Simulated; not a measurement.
# Band-structure calculation of Sc$_{6}$WS

- system: Sc$_{6}$WS (8 atoms in the cell)
- method: DFT PBE, scalar-relativistic, plane waves, PAW, no spin polarisation

The structure was made by a generator, so it may or may not be a known phase. Figures and captions count atoms from 1; the log counts them from 0 in places.

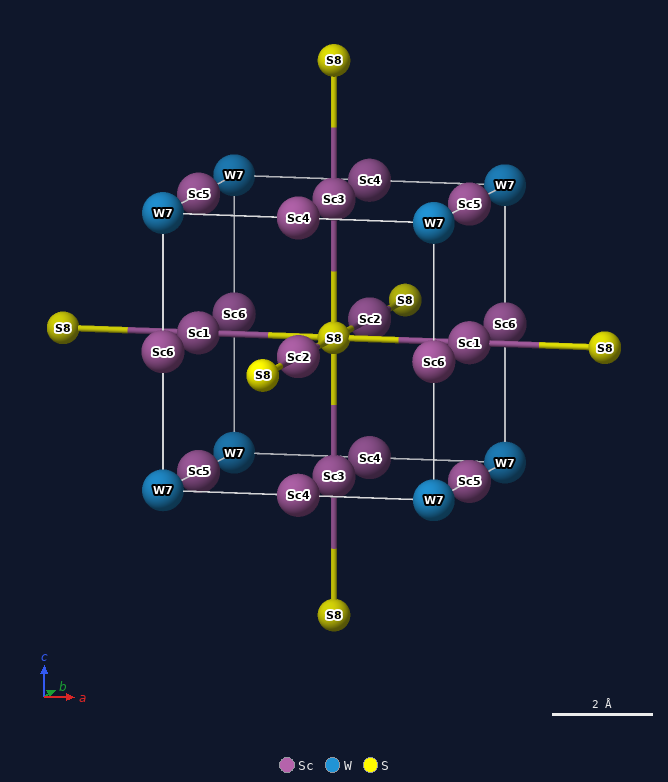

The structure (ball-and-stick view of the cell of the calculation, seen slightly off an axis; bonded neighbours outside the cell are drawn too; atoms are numbered from 1 in the order of the input). An atom can appear more than once, as a periodic image.

### Key numbers

- outcome: converged
- space group (tolerance 0.01 Å): Pm-3m (221)
- electrons treated: 86
- free energy: −24097.9725 eV
- Fermi energy: 10.654 eV
- gap on the k-point mesh: none (metallic)
- pressure: 0.00 GPa
- largest force (length of the vector): under 0.001 eV/Å
- hardware: 1 thread of INTEL XEON PLATINUM @ 2.10GHz (Emerald Rapids), 24 GiB of memory available, shared host
- wall time: 2.2 min
- peak memory: 0.84 GiB

### Remarks

Spin–orbit coupling is left out, which matters for W.

### The input
```yaml
crystal:
  lattice:
    - [5.6077310193, 0.0, 0.0]
    - [0.0, 5.6077310193, 0.0]
    - [0.0, 0.0, 5.6077310193]
  atoms:
    - { symbol: Sc, position: [0.0, 0.5, 0.5] }
    - { symbol: Sc, position: [0.5, 0.0, 0.5] }
    - { symbol: Sc, position: [0.5, 0.5, 0.0] }
    - { symbol: Sc, position: [0.5, 0.0, 0.0] }
    - { symbol: Sc, position: [0.0, 0.5, 0.0] }
    - { symbol: Sc, position: [0.0, 0.0, 0.5] }
    - { symbol: W, position: [0.0, 0.0, 0.0] }
    - { symbol: S, position: [0.5, 0.5, 0.5] }
basis:
  ecutwfc: 420
kpoints:
  mp_grid: { grid: [8, 8, 8] }
  band_path:
    path:
      - [[0.0, 0.0, 0.0], [0.0, 0.5, 0.0], [0.5, 0.5, 0.0], [0.0, 0.0, 0.0], [0.5, 0.5, 0.5], [0.0, 0.5, 0.0]]
      - [[0.5, 0.5, 0.5], [0.5, 0.5, 0.0]]
    npoints: 14
hamiltonian:
  xc: pbe
scf:
  occupations: { method: gaussian, width: 0.1 }
  n_extra_bands: 20
output:
  forces: true
  stress: true
  eigenvalues: true
  populations: true
  dos: { projected: true, de: 0.02, nscf_kmesh: { grid: [10, 10, 10] } }
  bader: true
  write_density: true
  write_potential: true
  elf: true
  volumetric_format: npy
```

Command:
```bash
dft run input.yaml --threads 1 --pin off --max-ram 2560MiB --backend cpu --events-out ev --progress --plain --runs-dir out
```

### The program's output
```
scf.n_extra_bands = 20 over 43 filled bands (N_el = 86.0): the run solves 63 bands
Engine: dft, x86_64-unknown-linux-gnu
Pseudopotentials: kind: paw
Pseudopotential: Sc, paw, valence charge 11, recommended cutoff 420 eV (normal), Sc.paw
Pseudopotential: W, paw, valence charge 14, recommended cutoff 420 eV (normal), W.paw
Pseudopotential: S, paw, valence charge 6, recommended cutoff 420 eV (normal), S.paw
Functional definition: PBE
  parameter kappa = 0.804
  parameter beta = 0.06672455060314922
  exchange = pbe_x(kappa = kappa, mu = beta*pi^2/3)
  correlation = pbe_c(beta = beta)
Crystal: 8 atoms, lattice volume = 176.344 Å³
Basis set: ecut = 420 eV, 3407 PW (Γ), exchange–correlation on 80×80×80 points (8 copies of the dense FFT grid, shifted against one another)
Bands: 63, of which v1, the nominal top of the filled ones, is band 43 counted from 1 (42 counted from 0)
Symmetry: 48 space group operations
Space group: Pm-3m (ITA 221), of the structure as read, at distance tolerance 5.6e-5 Å
k-points: 35 of 512
Non-local potential: Sc, projectors of the file, l = 0: 3, l = 1: 2, l = 2: 3, l = 3: 1
Non-local potential: W, projectors of the file, l = 0: 3, l = 1: 2, l = 2: 2, l = 3: 1
Non-local potential: S, projectors of the file, l = 0: 2, l = 1: 2, l = 2: 2
PAW form: soft (Blöchl's): semilocal exchange-correlation on the pseudo side does not see the compensation charge
PAW one-centre angular grid: Sc, 590 points (default); XC on 64 Gauss nodes
PAW one-centre angular grid: W, 590 points (default); XC on 64 Gauss nodes
PAW one-centre angular grid: S, 110 points (default); XC on 64 Gauss nodes
Initial density: superposition of atomic densities (neutral atoms: chi_scale 0, normalization atom), corrected by the library's trained network
Initial wavefunctions: pseudopotential atomic-orbital guess
Functional: x = pbe(κ = 0.804, μ = 0.2195149727645171), c = pbe(β = 0.06672455060314922)
SCF iter   1: F=—  HF=-24098.090713 eV  |F-HF|=—  |Δ(HF+E_count)|=         —  Δρ=1.80e-2  dr2=1.96e0  ethr=1.77e-3  ⟨swp⟩=5.1  Hψ=8355  notcnv=0  defer=4
preconditioner: auto → Kerker (q_TF=auto, 2.421 Å⁻¹)  [metal: Δε(μ)=0.019 eV  Ē_g=4.523 eV  σ=0.100 eV  W_gap=0.11  n_scr=32 (ndim 8)  ℏωp=15.3 eV  f_vac=0.000  D(μ)=10.66/eV (n_scr^D=92)]
SCF iter   2: F=—  HF=-24097.985096 eV  |F-HF|=—  |Δ(HF+E_count)|=   1.06e-1  Δρ=6.95e-3  dr2=2.81e-1  ethr=1.77e-3  ⟨swp⟩=1.0  Hψ=2555  notcnv=0  defer=4
SCF iter   3: F=—  HF=-24097.972133 eV  |F-HF|=—  |Δ(HF+E_count)|=   1.30e-2  Δρ=1.88e-3  dr2=3.80e-3  ethr=3.26e-4  ⟨swp⟩=1.8  Hψ=1959  notcnv=0  defer=6
SCF iter   4: F=—  HF=-24097.972876 eV  |F-HF|=—  |Δ(HF+E_count)|=   7.44e-4  Δρ=9.42e-4  dr2=4.69e-3  ethr=4.42e-6  ⟨swp⟩=2.0  Hψ=2234  notcnv=0  defer=6
SCF iter   5: F=—  HF=-24097.972636 eV  |F-HF|=—  |Δ(HF+E_count)|=   2.41e-4  Δρ=1.06e-4  dr2=3.53e-5  ethr=4.42e-6  ⟨swp⟩=1.6  Hψ=1944  notcnv=0  defer=6
SCF iter   6: F=—  HF=-24097.972528 eV  |F-HF|=—  |Δ(HF+E_count)|=   1.08e-4  Δρ=3.71e-5  dr2=6.22e-6  ethr=4.11e-8  ⟨swp⟩=2.0  Hψ=2623  notcnv=0  defer=56
SCF iter   7: F=—  HF=-24097.972528 eV  |F-HF|=—  |Δ(HF+E_count)|=   3.49e-7  Δρ=9.29e-6  dr2=3.47e-7  ethr=7.23e-9  ⟨swp⟩=1.3  Hψ=1861  notcnv=0  defer=56
SCF iter   8: F=-24097.972528 eV  HF=-24097.972528 eV  |F-HF|=1.97e-8  |Δ(HF+E_count)|=   3.00e-8  Δρ=2.41e-6  dr2=2.58e-8  ethr=1.16e-10  ⟨swp⟩=12.5  Hψ=12491  notcnv=0
SCF 1 converged in 8 iterations: F = -24097.972528 eV  dr2 = 2.58e-8
  greatest PAW one-centre occupation: 1.000 electrons in one spin orbital (limit 2), on the W atom at site 6 (counted from 0), in its partial waves of l = 0
NSCF: frozen V_eff on 86 k-points
NSCF: frozen V_eff on 56 k-points
SCF converged after 8 iterations
Free energy (F): -24097.972528 eV
Harris-Foulkes:  -24097.972528 eV  (|F-HF|=1.97e-8)
Internal energy: -24097.911007 eV  (E = F + TS)
E sigma→0 (E₀):  -24097.941767 eV
Entropy (-TS):   -0.061521 eV (-7.690 meV/atom)
Fermi energy:    10.654499 eV
--- Per-component energies (eV) ---
  E_band       = -1132.882697
  E_kinetic    = 2128.384973
  E_local      = -6241.047360  (includes V_loc(G=0)·N_el)
  E_nonlocal   = 544.872520
  E_hartree    = 2184.916845
  E_xc         = -988.226916
  E_vxc        = -1099.128066  (∫ρ·V_xc dr)
  E_paw        = -14901.884003  (= ΣΔE_a)
  E_vpaw       = -835.795946  (= ΣTr[D̂ρ^β])
  E_aug_tail   = 0.000019  (compensation charges beyond the density's cutoff)
  E_ewald      = -6824.927086
  E_smearing   = -0.061521  (= −TS)
  E_closure    = 0.000000  (closes the sum)
  Σ components = -24097.972528   (vs F -24097.972528, Δ=0.00e0)
--- Forces (eV/Å), atoms counted from 1 ---
  atom   1  Sc     0.00000000     0.00000000     0.00000000
  atom   2  Sc     0.00000000    -0.00000000     0.00000000
  atom   3  Sc     0.00000000     0.00000000    -0.00000000
  atom   4  Sc    -0.00000000    -0.00000000     0.00000000
  atom   5  Sc     0.00000000    -0.00000000     0.00000000
  atom   6  Sc     0.00000000    -0.00000000    -0.00000000
  atom   7  W     -0.00000000    -0.00000000    -0.00000000
  atom   8  S      0.00000000    -0.00000000     0.00000000
  max |Σ_I F_I| component: 1.25e-28 eV/Å
--- Stress (GPa, compression-positive) ---
       -0.001159       0.000000       0.000000
        0.000000      -0.001159       0.000000
        0.000000       0.000000      -0.001159
  P = ⅓ Tr σ = -0.0012 GPa (-0.012 kbar)
--- Band table (eV; the first three rows and the last of 35) ---
  k-point 0: bands = ["-62.4385", "-38.9599", "-38.9409", "-38.9409", "-38.2850", "-38.2850", "-38.2743", "-26.7098", "-26.7098", "-26.7098", "-17.8684", "-17.8684", "-17.8684", "-17.8488", "-17.8488", "-17.8488", "-17.5652", "-17.5652", "-17.5652", "-16.8779", "-16.8779", "-16.8779", "-16.8751", "-16.8751", "-16.8751", "-16.7921", "-16.7921", "-16.7921", "-2.6907", "5.7471", "6.8449", "6.8449", "6.8449", "8.4161", "8.4161", "8.4161", "8.8652", "8.8652", "9.8691", "9.8691", "9.8970", "10.2037", "10.2037", "10.2037", "10.5204", "10.5204", "10.5954", "11.7632", "11.7632", "11.7632", "12.7284", "12.7284", "12.8425", "12.8425", "12.8425", "13.1997", "13.1997", "13.1997", "13.3294", "13.8722", "13.8722", "13.8722", "14.5587"]
  k-point 1: bands = ["-62.4385", "-38.9588", "-38.9414", "-38.9403", "-38.2858", "-38.2850", "-38.2752", "-26.7098", "-26.7098", "-26.7084", "-17.8673", "-17.8673", "-17.8492", "-17.8492", "-17.8449", "-17.8254", "-17.5661", "-17.5656", "-17.5656", "-16.9031", "-16.9014", "-16.8779", "-16.8779", "-16.8753", "-16.8753", "-16.7972", "-16.7928", "-16.7928", "-2.6770", "5.7543", "6.7923", "6.8139", "6.8139", "8.4502", "8.5140", "8.5140", "8.8824", "8.9378", "9.8310", "9.9117", "9.9490", "10.1404", "10.2861", "10.2861", "10.4940", "10.5905", "10.6364", "11.5090", "11.5090", "11.7192", "12.7106", "12.8450", "12.9074", "12.9547", "12.9547", "13.2093", "13.2475", "13.2475", "13.4224", "13.8021", "13.8021", "13.8607", "14.4613"]
  k-point 2: bands = ["-62.4385", "-38.9560", "-38.9427", "-38.9387", "-38.2877", "-38.2848", "-38.2775", "-26.7098", "-26.7098", "-26.7050", "-17.8642", "-17.8642", "-17.8503", "-17.8503", "-17.7814", "-17.7625", "-17.5689", "-17.5663", "-17.5663", "-16.9710", "-16.9705", "-16.8781", "-16.8781", "-16.8753", "-16.8753", "-16.8088", "-16.7944", "-16.7944", "-2.6436", "5.6994", "6.7463", "6.7463", "6.8201", "8.5431", "8.7183", "8.7848", "8.7848", "9.1157", "9.8410", "9.9792", "10.0222", "10.1251", "10.4126", "10.4578", "10.4578", "10.8020", "10.8068", "11.0753", "11.0753", "11.6909", "12.6670", "12.7719", "12.7719", "12.8509", "13.0527", "13.2340", "13.5034", "13.5034", "13.7611", "13.7611", "13.7790", "13.8315", "13.8947"]
  k-point 34: bands = ["-62.4385", "-38.9382", "-38.9382", "-38.9382", "-38.2930", "-38.2930", "-38.2930", "-26.6999", "-26.6999", "-26.6999", "-17.6634", "-17.6634", "-17.6634", "-17.6382", "-17.6382", "-17.6382", "-17.6154", "-17.5504", "-17.5504", "-17.1125", "-17.1125", "-17.1125", "-17.0844", "-17.0844", "-17.0844", "-16.8636", "-16.8147", "-16.8147", "-2.4150", "5.9073", "5.9073", "5.9073", "7.8825", "8.9662", "8.9662", "8.9662", "9.6518", "9.6518", "9.6518", "10.7829", "10.7829", "10.8054", "11.5617", "11.5617", "11.5617", "11.8327", "11.8327", "11.8327", "12.2757", "12.2757", "12.2757", "12.4410", "12.4410", "12.4410", "12.5604", "12.5604", "12.6938", "12.6938", "12.9484", "12.9484", "12.9484", "13.0455", "13.3415"]
--- Löwdin populations: 8 sites ---
  site symbol       q [e]
     0     Sc     10.7147
     1     Sc     10.7147
     2     Sc     10.7147
     3     Sc     10.8136
     4     Sc     10.8136
     5     Sc     10.8136
     6      W     14.2848
     7      S      6.5024
  spilling = 0.007298 (of n_electrons = 86.000000)
--- Bader charges: 8 sites ---
  site symbol  charge [e]  shift [e]
     0     Sc      0.7415     0.0000
     1     Sc      0.7415     0.0000
     2     Sc      0.7415     0.0000
     3     Sc      0.5689     0.0001
     4     Sc      0.5689     0.0001
     5     Sc      0.5689     0.0001
     6      W     -2.3568     0.0004
     7      S     -1.5743     0.0000
  estimated error of the sums over rays = 8.8e-4 e
```

### File populations.tsv
```
# site	symbol	l	j	q
# orbitals = lowdin
# n_electrons = 86.000000
# spilling = 0.007298
0	Sc	0_3S	-	1.957213
0	Sc	0_4S	-	0.714228
0	Sc	1_3P	-	5.975024
0	Sc	2_3D	-	2.068284
1	Sc	0_3S	-	1.957213
1	Sc	0_4S	-	0.714228
1	Sc	1_3P	-	5.975024
1	Sc	2_3D	-	2.068284
2	Sc	0_3S	-	1.957213
2	Sc	0_4S	-	0.714228
2	Sc	1_3P	-	5.975024
2	Sc	2_3D	-	2.068284
3	Sc	0_3S	-	1.951544
3	Sc	0_4S	-	0.868404
3	Sc	1_3P	-	5.971208
3	Sc	2_3D	-	2.022493
4	Sc	0_3S	-	1.951544
4	Sc	0_4S	-	0.868404
4	Sc	1_3P	-	5.971208
4	Sc	2_3D	-	2.022493
5	Sc	0_3S	-	1.951544
5	Sc	0_4S	-	0.868404
5	Sc	1_3P	-	5.971208
5	Sc	2_3D	-	2.022493
6	W	0_5S	-	1.958512
6	W	0_6S	-	1.005066
6	W	1_5P	-	5.972952
6	W	2_5D	-	5.348317
7	S	0_3S	-	1.763763
7	S	1_3P	-	4.738592
```

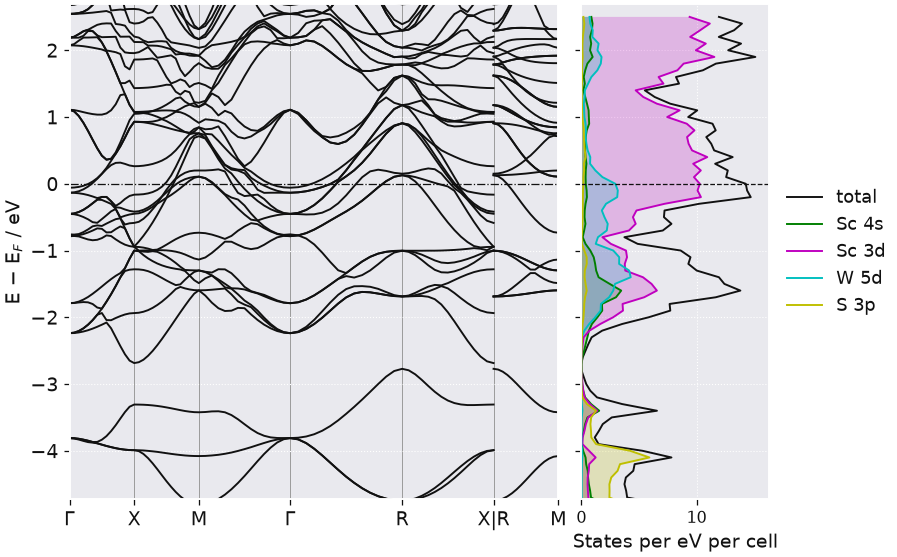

Band structure along Γ–X–M–Γ–R–X|R–M and density of states (projected on Löwdin-orthogonalised atomic shells), with energies from the Fermi level. Bands cross the Fermi level: a metal at this level of theory.

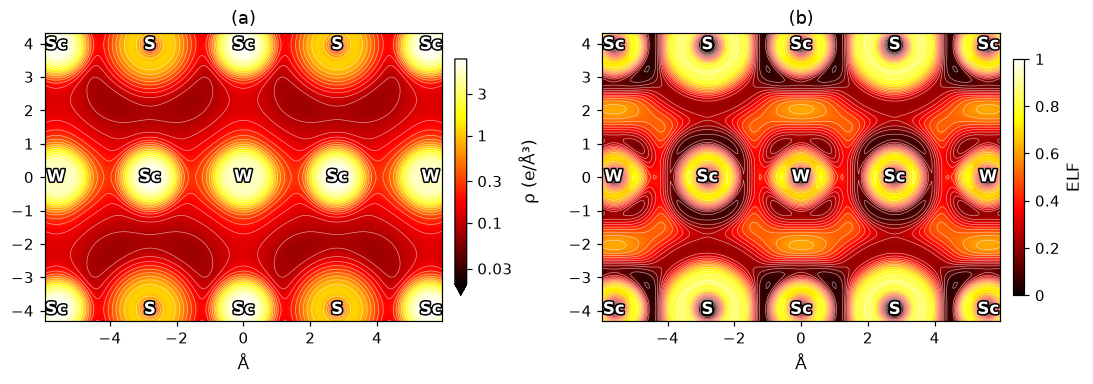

(a) valence pseudo-density; (b) ELF on the (101) plane of the conventional cell. Atoms in the plane: Sc, W and S. Sc–S (2.80 Å): ρ is about 0.21 e/Å³ halfway, with its minimum of 0.18 e/Å³ about 1.3 Å from Sc; the ELF is about 0.30 at the midpoint (no shared pair; the contact is polar). Sc–W (2.80 Å): ρ is about 0.3 e/Å³ halfway; the ELF is about 0.35 at the midpoint (no shared electron pair). Away from the nuclei the density in this plane falls to 0.07 e/Å³ at its lowest. The strong features right at Sc and W lie inside the PAW spheres (semicore, d or f shells) and say nothing about bonding. In a PAW calculation such maps are meaningful between the atoms, not at the nuclei.

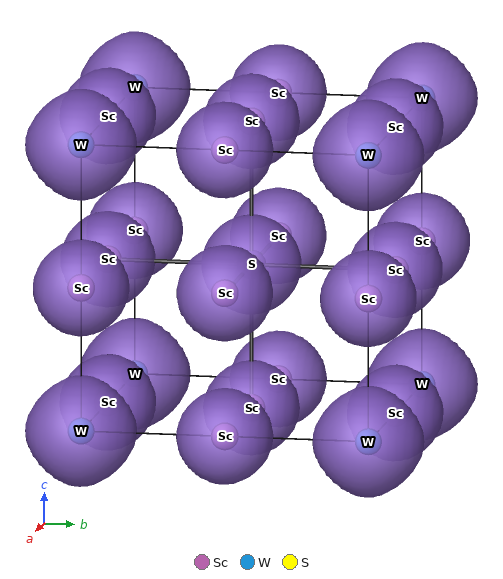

Isosurface of the valence electron density at 0.6 e/Å³ (purple), seen slightly off an axis. Sticks mark near contacts. The outline is the cell set on symmetry axes. At this value the density breaks into separate islands; it holds about 70 % of the electrons treated as valence (semicore included). It is pinched off along the Sc–S (2.80 Å) and Sc–W (2.80 Å) contacts. On the grid the lowest density along these lines, outside the cores, is 0.18 e/Å³ (Sc–S, 2.80 Å) and 0.27 e/Å³ (Sc–W, 2.80 Å).

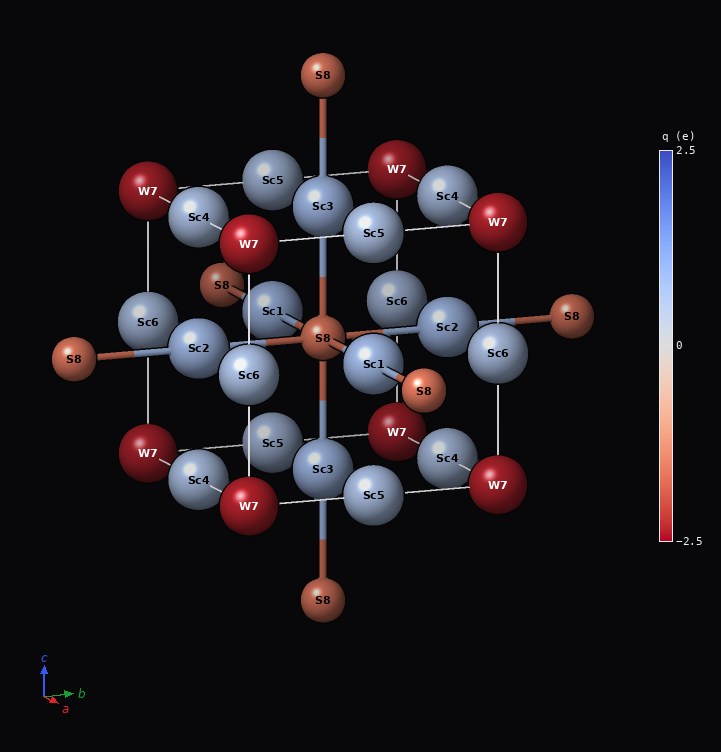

Bader charges, as the colour of each atom (ball-and-stick view of the cell of the calculation, seen slightly off an axis; bonded neighbours outside the cell are drawn too; atoms are numbered from 1 in the order of the input). By element: Sc +0.57 to +0.74, W −2.36 and S −1.57 e.
